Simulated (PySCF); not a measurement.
**P2H4 at 6 levels**

Aim: a comparison of 6 runs (PBE/STO-6G, SVWN5/STO-6G, MP2/STO-6G, BCCD(T)/STO-6G, QCISD(T)/STO-6G, CISD/STO-6G) of P2H4. 

The results are computed with PySCF 2.14.0.

2 further runs of the same task are left out: 2 set aside as unsound or not needed.

## 1. The system as given

P2H4 has 6 atoms, charge 0, and is taken as a singlet. The P1–P2 distance was set to 2.584 Å, away from the relaxed value.

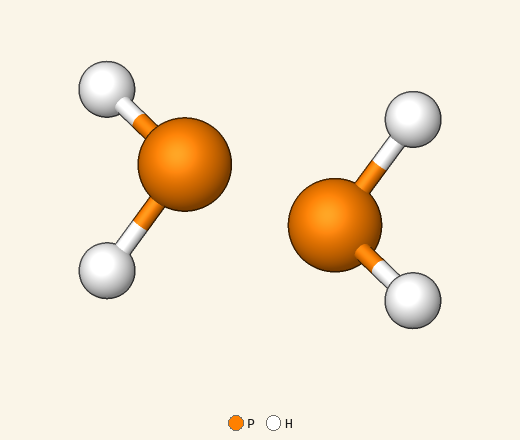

The structure, seen from a chosen angle (phosphorus orange, hydrogen white).

## 2. The energy at PBE/STO-6G (run 1)

Contents of job.py:

```python
from pyscf import gto, dft

molecule = gto.M(
    atom='''
P   -0.396467  -0.244493  -1.434987
P    0.283570   0.173040   1.022920
H   -1.751387  -0.005313  -1.195897
H   -0.555087  -1.619163  -1.255557
H    1.639250  -0.062150   0.789640
H    0.440080   1.549300   0.844850
''',
    max_memory=1860,
    charge=0,
    basis='sto-6g',
    verbose=3,
)

mf = dft.RKS(molecule)
mf.xc = 'pbe'
mf.grids.level = 5
mf.conv_tol = 1e-10
mf.kernel()
if not mf.converged:
    mf = mf.newton().run(mf.mo_coeff, mf.mo_occ)

etot = mf.e_tot
print('E = %.10f Eh' % etot)
```

Started as:

```sh
$ OMP_NUM_THREADS=1 python job.py
```

Output:

```text
converged SCF energy = -682.279634691953
E = -682.2796346920 Eh
```

Run time: 4.2 s. Hardware: 1 thread of Arm Neoverse V1, shared host; peak memory 0.21 GiB.

## 3. The energy at SVWN5/STO-6G (run 2)

Contents of start.xyz:

```xyz
6

P     -0.396467    -0.244493    -1.434987
P      0.283570     0.173040     1.022920
H     -1.751387    -0.005313    -1.195897
H     -0.555087    -1.619163    -1.255557
H      1.639250    -0.062150     0.789640
H      0.440080     1.549300     0.844850
```

Contents of job.py:

```python
from pyscf import gto, dft

system = gto.Mole()
system.atom = 'start.xyz'
system.max_memory = 1860
system.basis = 'sto-6g'
system.verbose = 4
system.build()

calc0 = dft.RKS(system)
calc0.xc = 'svwn'
calc0.grids.level = 5
calc0.conv_tol = 1e-10
calc0.kernel()
if not calc0.converged:
    calc0 = calc0.newton().run(calc0.mo_coeff, calc0.mo_occ)

energy = calc0.e_tot
print('E(%s) = %.9f' % ('SVWN5', energy))
```

Started as:

```sh
$ OMP_NUM_THREADS=1 python job.py
```

Output:

```text
PySCF version 2.14.0

[... 72 lines left out ...]
converged SCF energy = -679.962062919623
E(SVWN5) = -679.962062920
```

Wall time 2.9 s (1 thread of Arm Neoverse V1, shared host); peak memory 0.14 GiB.

Runs 3 to 5 aren't shown in full; the table further down has their settings and results.

## 4. A single-point energy at CISD/STO-6G (run 6)

Contents of input.xyz:

```xyz
6

P     -0.396467    -0.244493    -1.434987
P      0.283570     0.173040     1.022920
H     -1.751387    -0.005313    -1.195897
H     -0.555087    -1.619163    -1.255557
H      1.639250    -0.062150     0.789640
H      0.440080     1.549300     0.844850
```

Contents of calc.py:

```python
from pyscf import gto, ci

system = gto.M(
    atom='input.xyz',
    charge=0,
    max_memory=1860,
    basis='sto-6g',
    verbose=4,
)

hf = system.RHF()
hf.conv_tol = 1e-10
hf.kernel()
if not hf.converged:
    hf = hf.newton().run(hf.mo_coeff, hf.mo_occ)

cisd = ci.CISD(hf, frozen=10)
cisd.kernel()
etot = cisd.e_tot
print(f'total energy: {etot:.8f} hartree')
```

Started as:

```sh
$ OMP_NUM_THREADS=1 python calc.py
```

Output:

```text
PySCF version 2.14.0

[... 56 lines left out ...]
converged SCF energy = -681.352330145652
[... 1 line left out ...]
******** <class 'pyscf.ci.cisd.RCISD'> ********
CISD nocc = 7, nmo = 12
frozen orbitals 10
max_cycle = 50
direct = 0
conv_tol = 1e-09
max_cycle = 50
max_space = 12
lindep = 0
nroots = 1
Init t2, MP2 energy = -0.0851294532721029
RCISD converged
E(RCISD) = -681.4680720594453  E_corr = -0.1157419137927791
total energy: -681.46807206 hartree
```

Wall time 1.2 s (1 thread of Arm Neoverse V1, shared host); peak memory 0.12 GiB.

## 5. The series

```
run            level  integration grid  frozen core orbitals  energy (Eh)  dipole moment (D) of the reference  HOMO energy (eV)  LUMO energy (eV)  wall time
  1       PBE/STO-6G                 5                     –  -682.279635                                0.00             -2.58              1.75      4.2 s
  2     SVWN5/STO-6G                 5                     –  -679.962063                                0.00             -2.43              1.79      2.9 s
  3       MP2/STO-6G                 –                    10  -681.437460                                0.00             -6.04              6.54      1.2 s
  4   BCCD(T)/STO-6G                 –                    10  -681.478445                                   –                 –                 –      1.6 s
  5  QCISD(T)/STO-6G                 –                    10  -681.478485                                0.00             -6.04              6.54      1.2 s
  6      CISD/STO-6G                 –                    10  -681.468072                                0.00             -6.04              6.54      1.2 s
```

## 6. What came out

| quantity | value |
| --- | --- |
| run 6: total energy | -681.46807 Eh |
| run 6: dipole moment (Hartree–Fock density) | 0.00 D |
| run 6: HOMO energy (Hartree–Fock orbitals) | -6.04 eV |
| run 6: LUMO energy (Hartree–Fock orbitals) | 6.54 eV |
| run 6: HOMO–LUMO gap (Hartree–Fock orbitals) | 12.59 eV |
| run 6: correlation energy (10 core orbitals frozen) | -115.7 mEh |

Totals of different functionals can't be ranked against each other. In runs 1, 2, 3, 4, 5, 6 the basis is minimal, so the values are rough. All runs together took 12 s, the longest 4.2 s.
